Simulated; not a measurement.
## Single-point calculation, with input and output: Fe

System: Fe (C2/c, 2 atoms in the cell).
Method: DFT, revPBE, plane waves (420 eV) with PAW, scalar-relativistic, spin-polarised.

It belongs to a series of runs on one base structure; here: volume × 1.08. Figures and captions count atoms from 1; the log counts them from 0 in places.

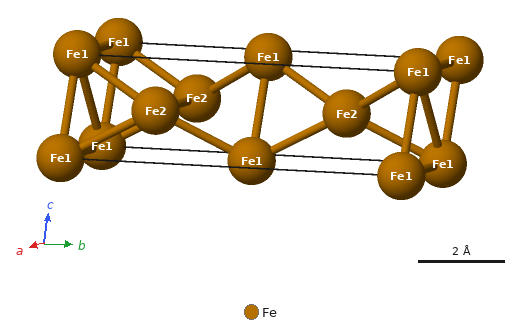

The input geometry (ball-and-stick view of the cell 2 times as large as that of the calculation, set on its symmetry axes, seen slightly off an axis; atoms are numbered from 1 in the order of the input).

The input:
```yaml
crystal:
  lattice:
    - [-3.014690853, 3.0907574402, 1.2390393717]
    - [3.0907574402, -3.014690853, 1.2390393717]
    - [1.6139815586, 1.6139815586, -1.0997232778]
  atoms:
    - { symbol: Fe, position: [0.0021217408, 0.9978782592, 0.0], spin: 1.937 }
    - { symbol: Fe, position: [0.7478782592, 0.2521217408, 0.5], spin: -1.937 }
hamiltonian:
  xc: revpbe
  pseudopotentials:
    kind: paw
    paw:
      Fe: "pseudopotentials/Fe.paw"
basis:
  ecutwfc: 420
  fft_grid_basis: typed
kpoints:
  mp_grid: { grid: [16, 16, 15], shift: [0, 0, 0] }
magnetization:
  spin_polarized: true
scf:
  occupations: { method: fermi_dirac, width: 0.05 }
  lower_state_search: "off"
output:
  stress: true
```

Hardware: 2 threads of Arm Neoverse V2, 24 GiB of memory available, shared host.

Run as:
```bash
dft run input.yaml --threads 2 --pin off --max-ram 5120MiB --backend cpu --events-out ev --progress --plain --runs-dir out
```

Output:
```
Engine: dft, aarch64-unknown-linux-gnu
Pseudopotentials: kind: paw
Pseudopotential: Fe, paw, valence charge 16, recommended cutoff 420 eV (normal), [file]
Functional definition: revPBE
  parameter kappa = 1.245
  parameter beta = 0.06672455060314922
  exchange = pbe_x(kappa = kappa, mu = beta*pi^2/3)
  correlation = pbe_c(beta = beta)
Crystal: 2 atoms, lattice volume = 24.930 Å³
Basis set: ecut = 420 eV, 483 PW (Γ)
Bands: 22, of which v1, the nominal top of the filled ones, is band 16 counted from 1 (15 counted from 0)
Symmetry: 2 space group operations
Space group: C2 (ITA 5), of the structure as read, at distance tolerance 2.9e-5 Å
Magnetic group: BNS 15.88 (UNI 95), of the structure as read, at distance tolerance 2.9e-5 Å
k-points: 1025 of 3840 (time reversal used)
Non-local potential: Fe, projectors of the file, l = 0: 3, l = 1: 2, l = 2: 3, l = 3: 1
PAW form: soft (Blöchl's): semilocal exchange-correlation on the pseudo side does not see the compensation charge
PAW frozen core: Fe, regenerated for the run's functional, and the local potential with it (the file was generated under x = pbe(κ = 0.804, μ = 0.2195149727645171), c = pbe(β = 0.06672455060314922))
PAW one-centre angular grid: Fe, 590 points (default); XC on 64 Gauss nodes
Initial density: superposition of atomic densities (chi_scale 0.1, normalization cell)
Starting moments: Σ|m| = 3.874 μB on 2 of 2 sites
Starting magnetic order: antiferromagnet; an inversion exchanges its spin sublattices: spin-degenerate at every k-point
Initial wavefunctions: pseudopotential atomic-orbital guess
Functional: x = revpbe(κ = 1.245, μ = 0.2195149727645171), c = pbe(β = 0.06672455060314922)
iter 1 solved again at ethr=1.80e-3 eV; its pass at ethr=3.10e-3 eV (dr2=5.76e-1 eV) is discarded
SCF iter   1: F=—  HF=-8967.067508 eV  |F-HF|=—  |Δ(HF+E_count)|=         —  Δρ=3.91e-2 (↑3.91e-2 ↓3.91e-2)  dr2=5.77e-1  dr2_m=1.17e-1  M=0.000 μB ∫|m|=3.892 μB  β_m=1.00  ethr=1.80e-3  ⟨swp⟩=1.0  Hψ=229746  notcnv=0
preconditioner: auto → none  [metal: Δε(μ)=0.001 eV  Ē_g=6.668 eV  σ=0.050 eV  W_gap=0.00  n_scr=4 (ndim 8)  ℏωp=29.7 eV  f_vac=0.000  D(μ)=3.49/eV (n_scr^D=44)  sad-step TF]
SCF iter   2: F=—  HF=-8967.061722 eV  |F-HF|=—  |Δ(HF+E_count)|=   5.79e-3  Δρ=2.02e-2 (↑2.02e-2 ↓2.02e-2)  dr2=1.23e-1  dr2_m=4.20e-2  M=0.000 μB ∫|m|=4.107 μB  β_m=1.00  ethr=1.80e-3  ⟨swp⟩=3.0  Hψ=78168  notcnv=0
SCF iter   3: F=—  HF=-8967.051468 eV  |F-HF|=—  |Δ(HF+E_count)|=   1.03e-2  Δρ=8.03e-3 (↑8.03e-3 ↓8.03e-3)  dr2=1.35e-2  dr2_m=8.74e-3  M=0.000 μB ∫|m|=4.206 μB  β_m=1.00  ethr=3.84e-4  ⟨swp⟩=2.2  Hψ=68016  notcnv=0  defer=10
SCF iter   4: F=—  HF=-8967.090931 eV  |F-HF|=—  |Δ(HF+E_count)|=   3.95e-2  Δρ=4.22e-3 (↑4.22e-3 ↓4.22e-3)  dr2=1.14e-3  dr2_m=3.17e-3  M=-0.000 μB ∫|m|=4.269 μB  β_m=1.00  ethr=4.22e-5  ⟨swp⟩=2.0  Hψ=74582  notcnv=0  defer=16
SCF iter   5: F=—  HF=-8967.130148 eV  |F-HF|=—  |Δ(HF+E_count)|=   3.92e-2  Δρ=3.55e-3 (↑3.53e-3 ↓3.55e-3)  dr2=5.96e-4  dr2_m=2.54e-3  M=0.000 μB ∫|m|=4.324 μB  β_m=1.00  ethr=3.56e-6  ⟨swp⟩=2.0  Hψ=91258  notcnv=0  defer=36
SCF iter   6: F=—  HF=-8967.154359 eV  |F-HF|=—  |Δ(HF+E_count)|=   2.42e-2  Δρ=3.01e-3 (↑3.01e-3 ↓2.81e-3)  dr2=3.35e-4  dr2_m=1.77e-3  M=-0.000 μB ∫|m|=4.370 μB  β_m=1.00  ethr=1.86e-6  ⟨swp⟩=2.0  Hψ=85733  notcnv=0  defer=36
SCF iter   7: F=—  HF=-8967.169653 eV  |F-HF|=—  |Δ(HF+E_count)|=   1.53e-2  Δρ=2.89e-3 (↑2.03e-3 ↓2.89e-3)  dr2=6.05e-4  dr2_m=1.20e-3  M=0.002 μB ∫|m|=4.406 μB  β_m=0.30  ethr=1.05e-6  ⟨swp⟩=2.0  Hψ=78581  notcnv=0  defer=36
Mixer restart at iter 7: flushing history
spin-set hold released at iteration 7 (site moments contracting): the magnetisation degrees of freedom join the quasi-Newton model from the next iteration; the mixer history was flushed
SCF iter   8: F=—  HF=-8967.182275 eV  |F-HF|=—  |Δ(HF+E_count)|=   1.26e-2  Δρ=6.01e-3 (↑6.01e-3 ↓9.41e-4)  dr2=1.07e-2  dr2_m=2.28e-3  M=-0.012 μB ∫|m|=4.431 μB  β_m=0.65  ethr=1.05e-6  ⟨swp⟩=2.0  Hψ=80422  notcnv=0  defer=36
SCF iter   9: F=—  HF=-8967.252025 eV  |F-HF|=—  |Δ(HF+E_count)|=   6.98e-2  Δρ=3.51e-2 (↑3.12e-2 ↓3.51e-2)  dr2=1.36e0  dr2_m=1.20e-2  M=0.158 μB ∫|m|=4.447 μB  β_m=0.14  ethr=1.05e-6  ⟨swp⟩=3.0  Hψ=109409  notcnv=0  defer=41  recentre
SCF iter  10: F=—  HF=-8967.191860 eV  |F-HF|=—  |Δ(HF+E_count)|=   6.02e-2  Δρ=4.05e-3 (↑4.05e-3 ↓3.52e-3)  dr2=2.18e-4  dr2_m=3.19e-3  M=-0.001 μB ∫|m|=4.472 μB  β_m=0.22  ethr=1.05e-6  ⟨swp⟩=2.1  Hψ=106572  notcnv=0  defer=88
SCF iter  11: F=—  HF=-8967.196880 eV  |F-HF|=—  |Δ(HF+E_count)|=   5.02e-3  Δρ=3.76e-3 (↑3.76e-3 ↓3.08e-3)  dr2=7.67e-4  dr2_m=2.46e-3  M=-0.002 μB ∫|m|=4.517 μB  β_m=0.26  ethr=6.81e-7  ⟨swp⟩=2.0  Hψ=87871  notcnv=0  defer=93
SCF iter  12: F=—  HF=-8967.198068 eV  |F-HF|=—  |Δ(HF+E_count)|=   1.19e-3  Δρ=1.63e-3 (↑1.63e-3 ↓4.90e-4)  dr2=7.86e-4  dr2_m=1.70e-4  M=-0.007 μB ∫|m|=4.580 μB  β_m=0.37  ethr=6.81e-7  ⟨swp⟩=2.0  Hψ=74330  notcnv=0  defer=93
SCF iter  13: F=—  HF=-8967.198085 eV  |F-HF|=—  |Δ(HF+E_count)|=   1.71e-5  Δρ=3.40e-4 (↑3.08e-4 ↓3.40e-4)  dr2=7.34e-6  dr2_m=1.67e-5  M=-0.003 μB ∫|m|=4.596 μB  β_m=0.54  ethr=6.81e-7  ⟨swp⟩=1.7  Hψ=50867  notcnv=0  defer=93
SCF iter  14: F=—  HF=-8967.198105 eV  |F-HF|=—  |Δ(HF+E_count)|=   2.02e-5  Δρ=1.65e-4 (↑1.65e-4 ↓1.42e-4)  dr2=1.71e-6  dr2_m=4.41e-6  M=-0.003 μB ∫|m|=4.602 μB  β_m=0.77  ethr=2.29e-8  ⟨swp⟩=2.1  Hψ=66598  notcnv=0  defer=93
SCF iter  15: F=—  HF=-8967.198115 eV  |F-HF|=—  |Δ(HF+E_count)|=   1.01e-5  Δρ=8.92e-5 (↑6.09e-5 ↓8.92e-5)  dr2=5.38e-6  dr2_m=8.83e-7  M=-0.001 μB ∫|m|=4.603 μB  β_m=0.64  ethr=5.33e-9  ⟨swp⟩=2.0  Hψ=78411  notcnv=0  defer=93
SCF iter  16: F=—  HF=-8967.198115 eV  |F-HF|=—  |Δ(HF+E_count)|=   7.47e-7  Δρ=7.07e-5 (↑3.71e-5 ↓7.07e-5)  dr2=1.60e-6  dr2_m=4.52e-7  M=-0.001 μB ∫|m|=4.604 μB  β_m=0.82  ethr=5.33e-9  ⟨swp⟩=2.0  Hψ=60914  notcnv=0  defer=93
SCF iter  17: F=—  HF=-8967.198115 eV  |F-HF|=—  |Δ(HF+E_count)|=   3.06e-8  Δρ=3.96e-5 (↑3.69e-5 ↓3.96e-5)  dr2=7.53e-7  dr2_m=1.92e-7  M=-0.001 μB ∫|m|=4.604 μB  β_m=0.91  ethr=5.02e-9  ⟨swp⟩=1.1  Hψ=46309  notcnv=0  defer=93
SCF iter  18: F=—  HF=-8967.198115 eV  |F-HF|=—  |Δ(HF+E_count)|=   9.13e-8  Δρ=2.67e-5 (↑2.67e-5 ↓1.78e-5)  dr2=4.20e-7  dr2_m=7.38e-8  M=-0.000 μB ∫|m|=4.604 μB  β_m=0.80  ethr=2.35e-9  ⟨swp⟩=2.0  Hψ=57832  notcnv=0  defer=93
SCF iter  19: F=—  HF=-8967.198115 eV  |F-HF|=—  |Δ(HF+E_count)|=   5.90e-9  Δρ=2.35e-5 (↑1.65e-5 ↓2.35e-5)  dr2=3.60e-7  dr2_m=9.22e-9  M=-0.000 μB ∫|m|=4.604 μB  β_m=0.63  ethr=1.31e-9  ⟨swp⟩=2.0  Hψ=59806  notcnv=0  defer=93
SCF iter  20: F=—  HF=-8967.198115 eV  |F-HF|=—  |Δ(HF+E_count)|=   1.99e-8  Δρ=3.30e-5 (↑3.30e-5 ↓3.20e-5)  dr2=1.08e-6  dr2_m=1.65e-8  M=0.000 μB ∫|m|=4.604 μB  β_m=0.44  ethr=1.13e-9  ⟨swp⟩=2.2  Hψ=60078  notcnv=0  defer=93  recentre
SCF iter  21: F=—  HF=-8967.198115 eV  |F-HF|=—  |Δ(HF+E_count)|=   3.73e-8  Δρ=1.76e-5 (↑1.70e-5 ↓1.76e-5)  dr2=3.75e-7  dr2_m=4.39e-9  M=-0.000 μB ∫|m|=4.604 μB  β_m=0.31  ethr=1.13e-9  ⟨swp⟩=1.8  Hψ=53072  notcnv=0  defer=93
SCF iter  22: F=-8967.198115 eV  HF=-8967.198115 eV  |F-HF|=2.26e-9  |Δ(HF+E_count)|=   1.63e-8  Δρ=2.62e-6 (↑2.50e-6 ↓2.62e-6)  dr2=3.45e-9  dr2_m=8.68e-10  M=-0.000 μB ∫|m|=4.604 μB  ethr=3.13e-10  ⟨swp⟩=2.0  Hψ=131240  notcnv=0
SCF 1 converged in 22 iterations: F = -8967.198115 eV  dr2 = 3.45e-9
  greatest PAW one-centre occupation: 1.001 electrons in one spin orbital (limit 2), on the Fe atom at site 1 (counted from 0), in its partial waves of l = 1
```

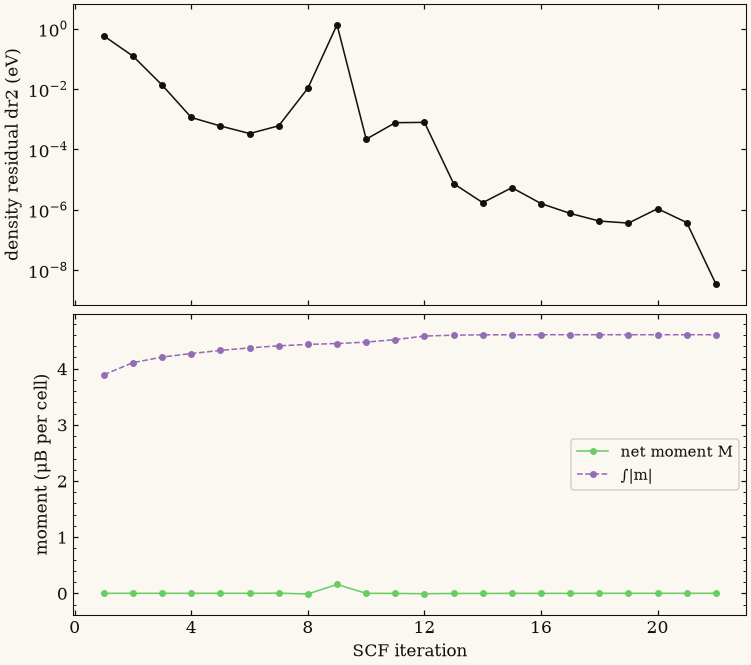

Convergence of the self-consistent field: density residual dr2 and magnetic moment against the SCF iteration. The residual falls unevenly and jumps up by a factor of two or more 5 times on the way down. The net moment starts and ends at 0.0 μB per cell.

```
SCF converged after 22 iterations
Magnetization: -0.0000 μB (16.0000 up, 16.0000 down)
Absolute magnetization: 4.6042 μB (∫|ρ↑−ρ↓|, with the PAW one-centre terms)
Spin contamination: 1.9901 ħ² per cell (⟨S²⟩ above its minimum at these occupations)
Per-site moments (μB) at R_I (Å): [(2.2284127918393146, 1.0231701844974914), (-2.2284480867012006, 1.0231701844974914)]
Free energy (F): -8967.198115 eV
Harris-Foulkes:  -8967.198115 eV  (|F-HF|=2.26e-9)
Internal energy: -8967.172205 eV  (E = F + TS)
E sigma→0 (E₀):  -8967.185160 eV
Entropy (-TS):   -0.025910 eV (-12.955 meV/atom)
Fermi energy:    16.916517 eV
--- Per-component energies (eV) ---
  E_band       = -482.206256
  E_kinetic    = 696.020109
  E_local      = -4370.018840  (includes V_loc(G=0)·N_el)
  E_nonlocal   = 437.654833
  E_hartree    = 1826.673037
  E_xc         = -234.180448
  E_vxc        = -301.089858  (∫ρ·V_xc dr)
  E_paw        = -2739.971645  (= ΣΔE_a)
  E_vpaw       = -598.120148  (= ΣTr[D̂ρ^β])
  E_aug_tail   = 0.001642  (compensation charges beyond the density's cutoff)
  E_ewald      = -4583.282261
  E_core_change = -0.068632  (= ΣΔE_core)
  E_smearing   = -0.025910  (= −TS)
  E_closure    = 0.000000  (closes the sum)
  Σ components = -8967.198115   (vs F -8967.198115, Δ=0.00e0)
--- Stress (GPa, compression-positive) ---
       -8.385503      -1.201367       0.417325
       -1.201367      -8.385503       0.417325
        0.417291       0.417291     -10.420169
  P = ⅓ Tr σ = -9.0637 GPa (-90.637 kbar)
```

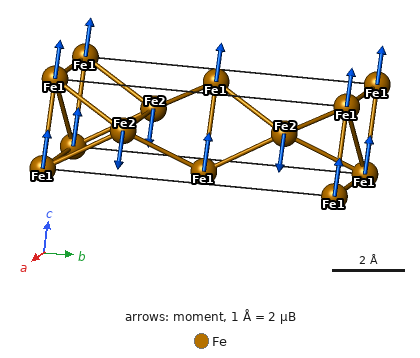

Magnetic moments of the sites as blue arrows (ball-and-stick view of the cell 2 times as large as that of the calculation, set on its symmetry axes, seen slightly off an axis; atoms are numbered from 1 in the order of the input); small moments hardly show. The run is collinear, so the axis drawn is arbitrary. Site moments: Fe2 (−2.23 μB); Fe1 (2.23 μB). They are counted near the atoms and needn't add up to the moment of the cell.

Results in brief:

```csv
quantity,value
outcome,converged
space group (tolerance 0.01 Å),C2/c (15)
electrons treated,32
free energy,−8967.1981 eV
Fermi energy,16.917 eV
net moment of the cell,0.00 μB
integrated absolute moment,4.60 μB
pressure,−9.06 GPa
wall time,1.8 min (CPU time 3.6 min)
peak memory,1.2 GiB
```

Remarks:

The cell is under a tension of 9.1 GPa at this level, so it is not at its equilibrium volume.
